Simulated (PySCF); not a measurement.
## Electronic structure of C$_{12}$H$_{27}$P (SMILES CC(C)(C)P(C(C)(C)C)C(C)(C)C) in real space

```xyz
40

C     0.6332   -2.4816   -0.3714
C    -0.4895   -1.4391   -0.3195
C    -1.1947   -1.4158   -1.6761
C    -1.4619   -1.9436    0.7593
P     0.2351    0.2201    0.3329
C    -1.0408    1.6023   -0.0783
C    -0.6808    2.8037    0.8111
C    -1.1426    2.0579   -1.5342
C    -2.4293    1.1530    0.3913
C     1.8242    0.5896   -0.6892
C     1.7826    0.3089   -2.1919
C     2.9561   -0.2292   -0.0463
C     2.2144    2.0570   -0.4768
H     0.1836   -3.4763   -0.5300
H     1.3396   -2.3124   -1.1940
H     1.1971   -2.5217    0.5728
H    -2.0951   -0.7875   -1.6709
H    -1.5181   -2.4383   -1.9392
H    -0.5397   -1.0610   -2.4828
H    -1.7902   -2.9649    0.5002
H    -2.3622   -1.3273    0.8585
H    -0.9701   -1.9839    1.7428
H    -1.4741    3.5663    0.7277
H     0.2634    3.2838    0.5321
H    -0.6076    2.5033    1.8672
H    -0.2093    2.5055   -1.9003
H    -1.4130    1.2375   -2.2121
H    -1.9261    2.8310   -1.6223
H    -2.8615    0.3613   -0.2339
H    -2.4143    0.8063    1.4357
H    -3.1146    2.0157    0.3392
H     1.6312   -0.7554   -2.4162
H     2.7470    0.5983   -2.6453
H     0.9954    0.8777   -2.7039
H     3.0022   -0.0531    1.0390
H     2.8584   -1.3081   -0.2085
H     3.9204    0.0819   -0.4834
H     2.2332    2.3235    0.5909
H     1.5528    2.7589   -1.0005
H     3.2318    2.2124   -0.8736
```

Geometry: PBE0-D3(BJ)/def2-SVP.

Theory: PBE0/pcSseg-1, SCF density, gas phase, non-relativistic (PySCF 2.14.0).

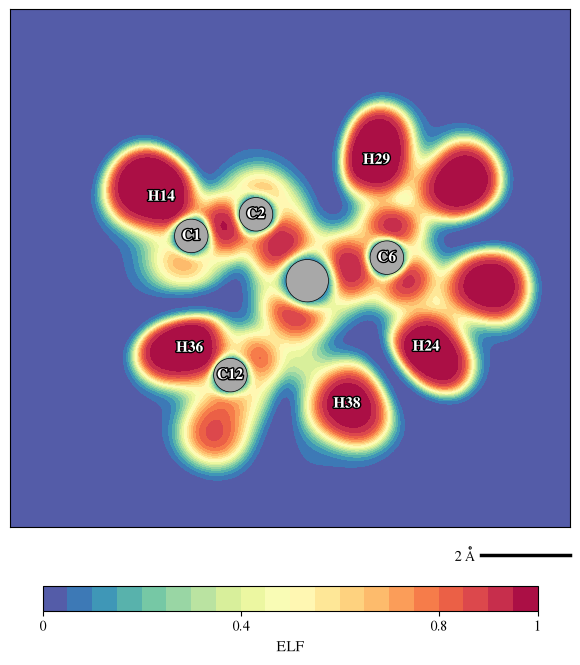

Figure 1. ELF on the plane of atoms C2, C1 and H14. Grey discs cover the atomic cores.

**What does the map show?**

- The section cuts through C and H sites.
- C–C (1.53 Å): the ELF peaks at about 0.95 between the atoms: a covalent bond.
- C–H (1.10 Å): the ELF climbs to about 1 towards the hydrogen, as it does in any bond to H (a covalent bond by its length).

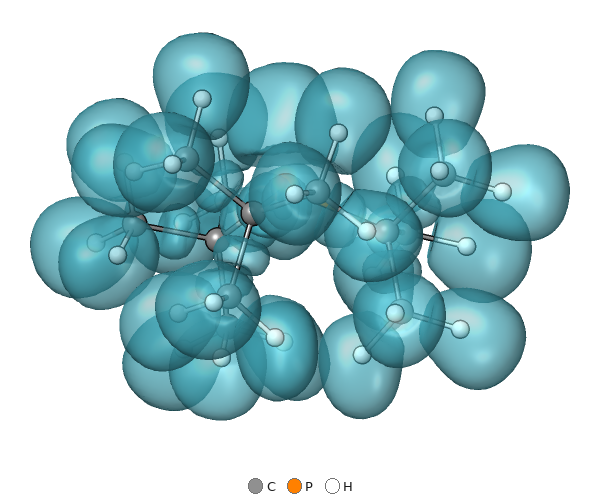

Figure 2. Isosurface of the electron localisation function at 0.75 (cyan), seen from one side. Core shells and regions of very low density are left out.

**Identify the bonds, lone pairs and shells in this picture.**

The ELF exceeds this value in nine regions between bonded C–C atoms (shared pairs), three regions between bonded C–P atoms (shared pairs), 27 regions around hydrogen nuclei and one lobe on P, pointing away from the bonds (lone pairs). Profiles from the grid: C–P (1.92 Å): the ELF peaks at about 0.95 between the atoms; a shared electron pair.

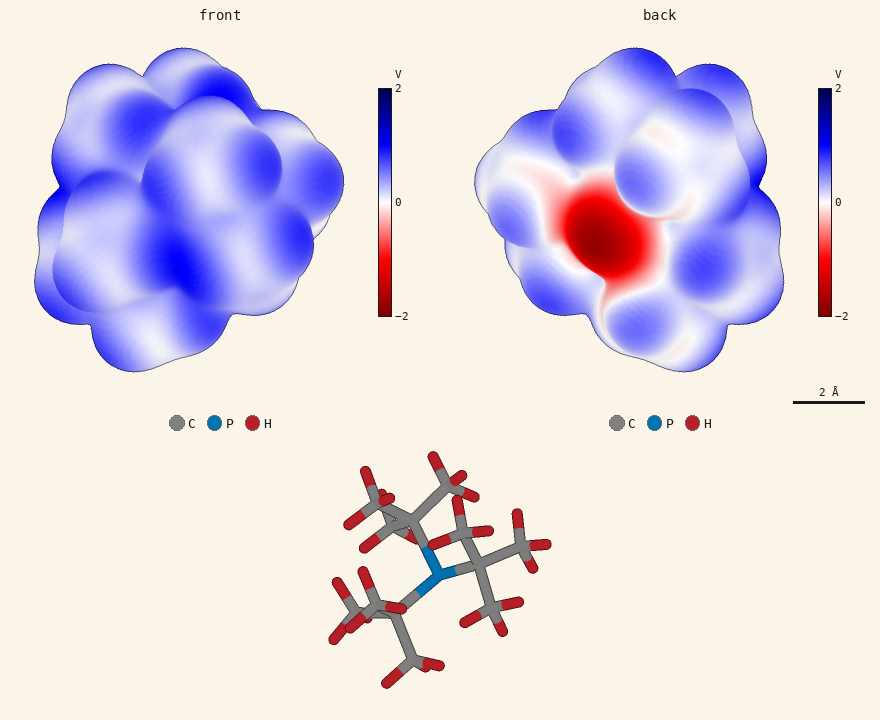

Figure 3. The electrostatic potential painted on the density surface at 0.004 e/bohr³, seen from the front and from behind; the colour scale runs from red (negative) to blue (positive). The bare structure is drawn below in the same view.

**Which sites attract a positive test charge, and which a negative one?**

A positive charge is drawn to the negative regions and a negative charge to the positive ones. The most negative region (about −1.7 V) lies over P5, the most positive (about +1.0 V) over the H atoms.

**How polar is the molecule by this calculation?**

Its dipole moment is 1.16 D.

Cost: the PBE0/pcSseg-1 NMR shielding run behind this (40 atoms in its input) took 3.5 min of wall time on one thread of Arm Neoverse V1, with a peak memory of 2.3 GiB. The host was shared, so the time is rough.
